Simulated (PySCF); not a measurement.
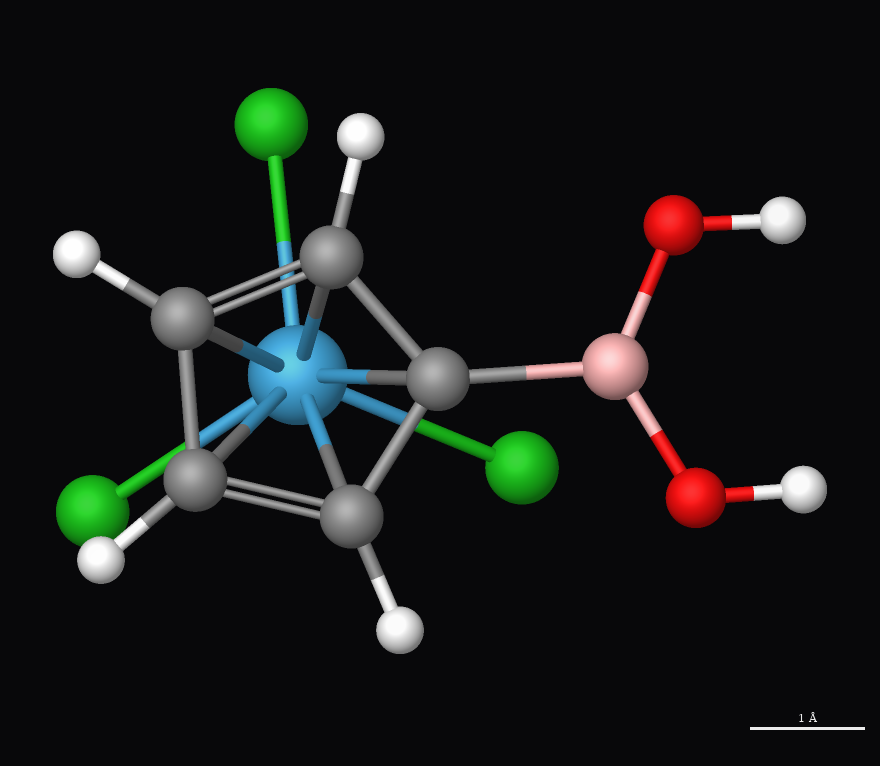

Ball-and-stick drawing of a structure. Colours: hafnium blue, carbon grey, boron pink, oxygen red, hydrogen white, chlorine green.

The species is neutral and a spin singlet. The geometry was computed by an optimisation with PBE0-D3(BJ)/def2-SVP. No frequency run is at hand to confirm it as a minimum.

Identify the structure.

It has 18 atoms: 5 carbon, 6 hydrogen, 1 boron, 3 chlorine, 1 hafnium and 2 oxygen (C5H6BCl3HfO2). SMILES: `OB(O)[c-]12->[Hf+]345([Cl])([Cl])([Cl])<-[cH]([cH]->3[cH]->41)[cH]->52`. This geometry has C1 symmetry. Coordination, clear cases only: 1 B trigonal planar; 2 O bent.

Cost: the PBE0-D3(BJ)/def2-SVP geometry optimisation behind this (18 atoms in its input) took 36 min of wall time on one thread of Arm Neoverse V1, with a peak memory of 1.4 GiB. The host was shared with other jobs, which can slow a run.
